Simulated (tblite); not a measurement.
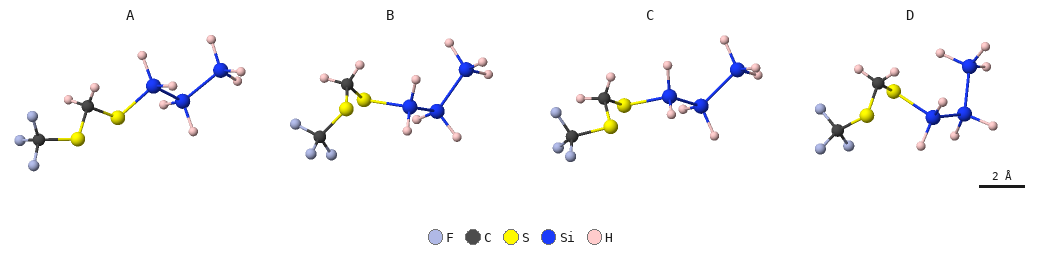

4 geometries from one relaxation of C2H9F3S2Si3, in shuffled order. Style: ball-and-stick. Shown at a tilt.

The calculation used tblite 0.8.0, GFN2-xTB geometry optimisation, gas phase. 

> Put them in the order of the run, from the start to the converged end.

A, C, B, D. They are steps 0, 103, 188, 291, at +21.3 kcal/mol, +3.20 kcal/mol, +1.21 kcal/mol relative to the last. The largest moves after the best rigid fit, 3.06 Å, are those of H atoms. Largest moves by element: H 3.06 Å, F 2.42 Å, Si 1.53 Å, C 1.42 Å, S 1.23 Å. Among the contacts that change: Si–Si 2.216 → 2.325 Å, Si–Si 2.247 → 2.314 Å, C–F 1.385 → 1.330 Å, S–Si 2.139 → 2.181 Å. Bond angles that change, for instance: Si–Si–H 106.0° → 122.0°, C–S–C 112.8° → 99.2°, C–S–Si 114.2° → 101.3°. Among other motions, groups turn about Si–Si by about 130°, C–S by about 90°, C–S by about 75°. The energy falls by 21.3 kcal/mol in 291 geometry steps. Cost: 7.5 s on 1 thread of Arm Neoverse N1, on a shared host.
